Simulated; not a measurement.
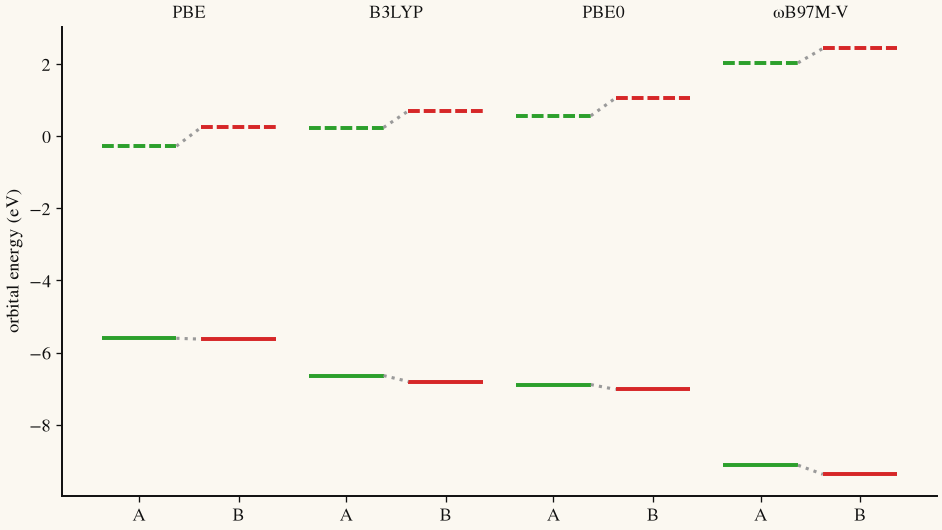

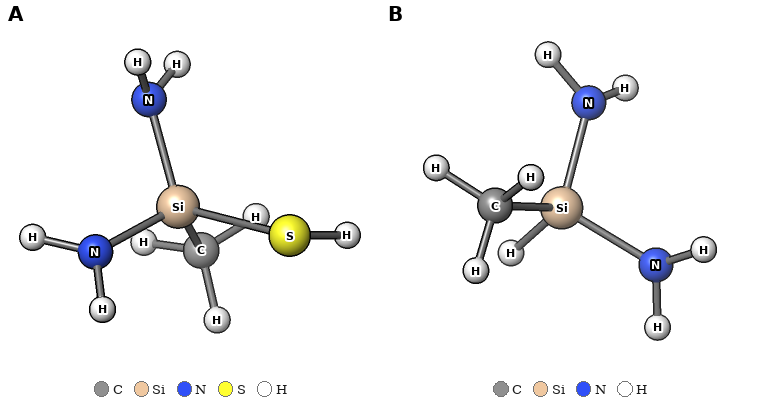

One change: A, CH₈N₂SSi (SMILES C[Si](N)(N)S), becomes B, CH₈N₂Si (SMILES C[SiH](N)N). SH on Si is replaced by H. HOMO (solid) and LUMO (dashed) computed in def2-TZVPP at PBE0-D4/def2-TZVP geometries, both minima by their frequencies, gas phase. Empty levels above zero depend strongly on the basis.

What does the change do to HOMO and LUMO?

PBE: the HOMO falls by 0.02 eV, the LUMO rises by 0.52 eV, and the separation goes from 5.33 to 5.87 eV. B3LYP: the HOMO falls by 0.16 eV, the LUMO rises by 0.46 eV, and the separation goes from 6.88 to 7.50 eV. PBE0: the HOMO falls by 0.13 eV, the LUMO rises by 0.49 eV, and the separation goes from 7.45 to 8.08 eV. ωB97M-V: the HOMO falls by 0.25 eV, the LUMO rises by 0.40 eV, and the separation goes from 11.15 to 11.81 eV.

Do the functionals agree on the effect?

They agree on the direction for both levels; the HOMO shift lies between −0.25 and −0.02 eV and the LUMO shift between 0.40 and 0.52 eV, while the separations themselves differ by up to 5.9 eV between functionals.
